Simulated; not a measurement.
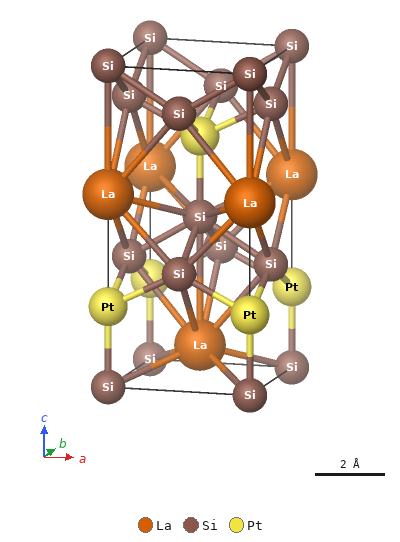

**Figure 1.** The structure as given in the input (ball-and-stick view of the cell 2 times as large as that of the calculation, set on its symmetry axes, seen slightly off an axis).

# LaPtSi$_{3}$: single-point calculation

The run: single-point calculation of LaPtSi$_{3}$ (5 atoms in the cell). Method and program: DFT, PBE, plane waves, PAW, no spin polarisation.

The structure was built on a prototype by a generator; it need not be a known phase.

Input file:
```yaml
crystal:
  lattice:
    - [-2.1737, 2.1737, 4.8184]
    - [2.1737, -2.1737, 4.8184]
    - [2.1737, 2.1737, -4.8184]
  atoms:
    - { symbol: La, position: [0.60046875, 0.60046875, 0.0] }
    - { symbol: Si, position: [0.86429234, 0.36429234, 0.5] }
    - { symbol: Si, position: [0.36429234, 0.86429234, 0.5] }
    - { symbol: Si, position: [0.00028791, 0.00028791, 0.0] }
    - { symbol: Pt, position: [0.25075665, 0.25075665, 0.0] }
basis:
  ecutwfc: 420
kpoints:
  mp_grid: { grid: [6, 6, 6] }
hamiltonian:
  xc: pbe
scf:
  occupations: { method: gaussian, width: 0.1 }
output:
  forces: true
  stress: true
  eigenvalues: true
```

Launched with:
```bash
dft run input.yaml --threads 1 --pin off --max-ram 2560MiB --backend cpu --events-out ev --progress --plain --runs-dir out
```

What the program printed:
```
Engine: dft, x86_64-unknown-linux-gnu
Pseudopotentials: kind: paw
Pseudopotential: La, paw, valence charge 11, recommended cutoff 420 eV (normal), La.paw
Pseudopotential: Si, paw, valence charge 4, recommended cutoff 420 eV (normal), Si.paw
Pseudopotential: Pt, paw, valence charge 18, recommended cutoff 420 eV (normal), Pt.paw
Functional definition: PBE
  parameter kappa = 0.804
  parameter beta = 0.06672455060314922
  exchange = pbe_x(kappa = kappa, mu = beta*pi^2/3)
  correlation = pbe_c(beta = beta)
Crystal: 5 atoms, lattice volume = 91.067 Å³
Basis set: ecut = 420 eV, 1753 PW (Γ), exchange–correlation on 80×80×80 points (8 copies of the dense FFT grid, shifted against one another)
Bands: 26, of which v1, the nominal top of the filled ones, is band 21 counted from 1 (20 counted from 0)
Symmetry: 8 space group operations
Space group: I4mm (ITA 107), of the structure as read, at distance tolerance 4.5e-5 Å
k-points: 30 of 216 (time reversal used)
Non-local potential: La, projectors of the file, l = 0: 3, l = 1: 2, l = 2: 2, l = 3: 3
Non-local potential: Si, projectors of the file, l = 0: 2, l = 1: 2, l = 2: 2
Non-local potential: Pt, projectors of the file, l = 0: 3, l = 1: 2, l = 2: 2, l = 3: 1
PAW form: soft (Blöchl's): semilocal exchange-correlation on the pseudo side does not see the compensation charge
PAW one-centre angular grid: La, 590 points (default); XC on 64 Gauss nodes
PAW one-centre angular grid: Si, 110 points (default); XC on 64 Gauss nodes
PAW one-centre angular grid: Pt, 590 points (default); XC on 64 Gauss nodes
Initial density: superposition of atomic densities (neutral atoms: chi_scale 0, normalization atom), corrected by the library's trained network
Initial wavefunctions: pseudopotential atomic-orbital guess
Functional: x = pbe(κ = 0.804, μ = 0.2195149727645171), c = pbe(β = 0.06672455060314922)
SCF iter   1: F=—  HF=-20684.749876 eV  |F-HF|=—  |Δ(HF+E_count)|=         —  Δρ=3.61e-3  dr2=1.25e-2  ethr=1.77e-3  ⟨swp⟩=5.2  Hψ=3449  notcnv=0
preconditioner: auto → Kerker (q_TF=auto, 2.389 Å⁻¹)  [metal: Δε(μ)=0.012 eV  Ē_g=8.773 eV  σ=0.100 eV  W_gap=0.07  n_scr=14 (ndim 8)  ℏωp=21.7 eV  f_vac=0.000  D(μ)=3.33/eV (n_scr^D=30)]
SCF iter   2: F=—  HF=-20684.749743 eV  |F-HF|=—  |Δ(HF+E_count)|=   1.33e-4  Δρ=2.11e-3  dr2=4.36e-3  ethr=3.05e-5  ⟨swp⟩=2.0  Hψ=1297  notcnv=0  defer=1
SCF iter   3: F=—  HF=-20684.749480 eV  |F-HF|=—  |Δ(HF+E_count)|=   2.64e-4  Δρ=7.61e-4  dr2=8.47e-4  ethr=1.06e-5  ⟨swp⟩=2.1  Hψ=1095  notcnv=0  defer=1
SCF iter   4: F=—  HF=-20684.749343 eV  |F-HF|=—  |Δ(HF+E_count)|=   1.37e-4  Δρ=1.88e-4  dr2=4.21e-5  ethr=2.07e-6  ⟨swp⟩=2.0  Hψ=1056  notcnv=0  defer=1
SCF iter   5: F=—  HF=-20684.749340 eV  |F-HF|=—  |Δ(HF+E_count)|=   3.13e-6  Δρ=5.18e-5  dr2=3.15e-6  ethr=1.03e-7  ⟨swp⟩=2.0  Hψ=1219  notcnv=0  defer=1
SCF iter   6: F=—  HF=-20684.749340 eV  |F-HF|=—  |Δ(HF+E_count)|=   1.80e-7  Δρ=1.26e-5  dr2=2.07e-7  ethr=7.68e-9  ⟨swp⟩=2.0  Hψ=1204  notcnv=0  defer=1
SCF iter   7: F=-20684.749340 eV  HF=-20684.749340 eV  |F-HF|=5.79e-9  |Δ(HF+E_count)|=   1.14e-8  Δρ=3.55e-6  dr2=1.32e-8  ethr=2.44e-10  ⟨swp⟩=8.7  Hψ=3647  notcnv=0
SCF 1 converged in 7 iterations: F = -20684.749340 eV  dr2 = 1.32e-8
  greatest PAW one-centre occupation: 1.000 electrons in one spin orbital (limit 2), on the Pt atom at site 4 (counted from 0), in its partial waves of l = 0
SCF converged after 7 iterations
Free energy (F): -20684.749340 eV
Harris-Foulkes:  -20684.749340 eV  (|F-HF|=5.79e-9)
Internal energy: -20684.733041 eV  (E = F + TS)
E sigma→0 (E₀):  -20684.741190 eV
Entropy (-TS):   -0.016299 eV (-3.260 meV/atom)
Fermi energy:    13.551122 eV
--- Per-component energies (eV) ---
  E_band       = -249.263391
  E_kinetic    = 956.903939
  E_local      = -2986.451934  (includes V_loc(G=0)·N_el)
  E_nonlocal   = 369.548830
  E_hartree    = 1183.913828
  E_xc         = -571.710933
  E_vxc        = -597.486798  (∫ρ·V_xc dr)
  E_paw        = -16408.416251  (= ΣΔE_a)
  E_vpaw       = -359.610390  (= ΣTr[D̂ρ^β])
  E_aug_tail   = 0.000230  (compensation charges beyond the density's cutoff)
  E_ewald      = -3228.520750
  E_smearing   = -0.016299  (= −TS)
  E_closure    = 0.000000  (closes the sum)
  Σ components = -20684.749340   (vs F -20684.749340, Δ=0.00e0)
--- Forces (eV/Å), atoms counted from 1 ---
  atom   1  La     0.00000000     0.00000000     0.12532028
  atom   2  Si     0.00000000     0.00000000    -0.01036347
  atom   3  Si     0.00000000    -0.00000000    -0.01036347
  atom   4  Si     0.00000000    -0.00000000    -0.18526489
  atom   5  Pt     0.00000000     0.00000000     0.08063282
  max |Σ_I F_I| component: 3.87e-5 eV/Å
--- Stress (GPa, compression-positive) ---
        2.198447       0.000000       0.000000
        0.000000       2.198447       0.000000
        0.000000      -0.000000       2.510314
  P = ⅓ Tr σ = 2.3024 GPa (23.024 kbar)
--- Band table (eV; the first three rows and the last of 30) ---
  k-point 0: bands = ["-85.8279", "-40.0681", "-40.0458", "-40.0458", "-18.9983", "-2.9786", "-2.7285", "-2.7285", "1.5202", "6.3970", "6.6891", "7.7110", "7.7110", "9.2074", "9.2895", "9.7928", "10.0023", "10.9584", "10.9584", "13.3587", "13.3587", "14.1730", "14.4112", "15.4771", "15.5882", "15.5882"]
  k-point 1: bands = ["-85.8279", "-40.0680", "-40.0460", "-40.0460", "-18.9910", "-2.9636", "-2.8354", "-2.7925", "2.0321", "5.7631", "6.4899", "7.5124", "7.9710", "9.0746", "9.3774", "9.9050", "10.1535", "11.1573", "11.5867", "12.0056", "12.7497", "14.4910", "15.2318", "15.4528", "15.5267", "15.5703"]
  k-point 2: bands = ["-85.8279", "-40.0679", "-40.0465", "-40.0465", "-18.9771", "-2.9865", "-2.9227", "-2.9167", "3.2018", "4.9783", "5.9912", "7.3288", "8.4479", "8.5380", "9.0827", "9.4942", "10.1539", "10.9665", "11.2269", "11.4649", "14.7269", "15.1299", "15.4261", "15.4592", "15.6842", "15.7201"]
  k-point 29: bands = ["-85.8279", "-40.0681", "-40.0458", "-40.0458", "-18.9955", "-3.1878", "-2.7370", "-2.7370", "2.5968", "5.1620", "6.1142", "8.0968", "8.0968", "8.1753", "9.3476", "10.3094", "10.3094", "10.6823", "12.5955", "14.0719", "14.0719", "14.9190", "15.0289", "15.3032", "15.3090", "15.6268"]
```

Key numbers:

| quantity | value |
| --- | --- |
| outcome | converged |
| space group (tolerance 0.01 Å) | I4mm (107) |
| electrons treated | 41 |
| free energy | −20684.7493 eV |
| Fermi energy | 13.551 eV |
| gap on the k-point mesh | none (metallic) |
| pressure | 2.30 GPa |
| largest force (length of the vector) | 0.185 eV/Å |
| hardware | 1 thread of Intel Xeon @ 2.50GHz (Skylake/Cascade Lake), 189 GiB of memory available, shared host |
| wall time | 14 s |
| peak memory | 0.4 GiB |

These settings are looser than, or depart from, a standard set-up, so the numbers are not reference values for this system. The k-point mesh is coarse (a preliminary or cheap run), so energies and forces are approximate. Spin–orbit coupling is left out, which matters for Pt.
